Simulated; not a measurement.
The calculation's input:

```
crystal:
  periodic: [false, false, false]
  atoms:
    - { symbol: Al, position_ang: [0.0, 0.0, 0.0] }
    - { symbol: H, position_ang: [0.0, 0.0, 1.91] }
    - { symbol: H, position_ang: [1.351, 0.0, -0.78] }
    - { symbol: H, position_ang: [-1.351, 0.0, -0.78] }
    - { symbol: O, position_ang: [0.0869, -1.972, 0.6559] }
    - { symbol: H, position_ang: [-0.4595, -2.5566, 0.0397] }
    - { symbol: H, position_ang: [0.0439, -0.9965, 1.8084] }
basis:
  gaussian: { orbitals: def2-SVP }
hamiltonian:
  xc: revpbe
  dispersion: d4
relax:
  f_tol: 0.15
  max_steps: 25
  restrain:
    - { distance: [0, 4], at: 1.78, k: 30.0 }
    - { distance: [6, 1], at: 0.66, k: 30.0 }
    - { distance: [0, 1], at: 2.76, k: 30.0 }
    - { distance: [6, 4], at: 2.21, k: 30.0 }
output:
  orbitals: {}
```

Command:

```sh
dft run input.yaml --threads 1 --pin off --max-ram 2048MiB --backend cpu --events-out ev --progress --plain --runs-dir out
```

The fields are those of the run's last geometry, not of the input's.

Not at a stationary point (largest force 1.9 eV/Å).

Level of theory: RKS revPBE-D4/def2-SVP.

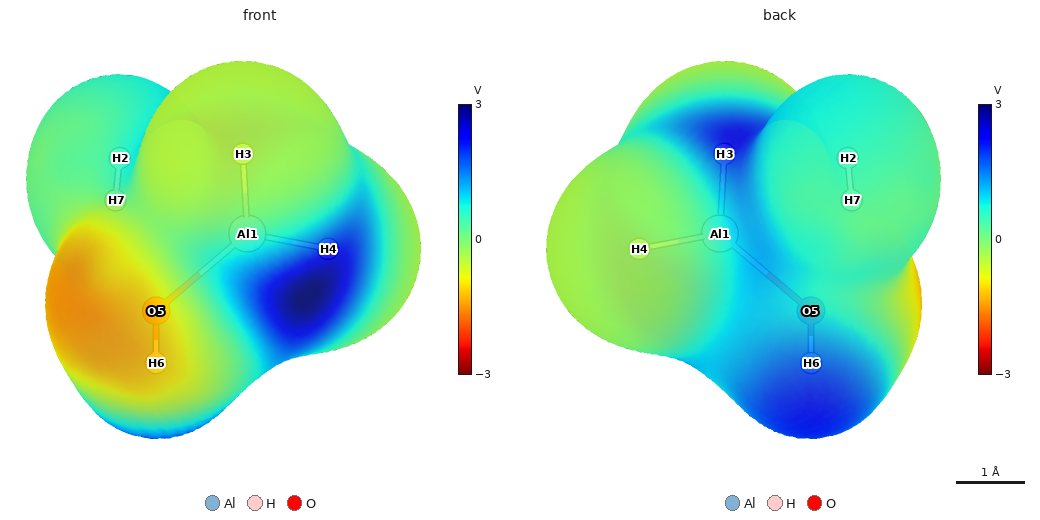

AlH₃O···H₂. The electrostatic potential painted on the density surface at 0.002 e/bohr³, seen from the front and from behind; red is negative and blue positive.

> Where is the surface potential most negative and most positive?

The most negative region (about −1.6 V) lies over O5, the most positive (about +2.9 V) over Al1. O5 is a likely acceptor of a hydrogen bond.

The revPBE-D4/def2-SVP relaxation behind this (7 atoms in its input) took 5.7 s on one thread of AMD EPYC 9R45 (Zen 5), with a peak memory of 0.12 GiB. The host was shared, so the time is rough. The program was a development build.
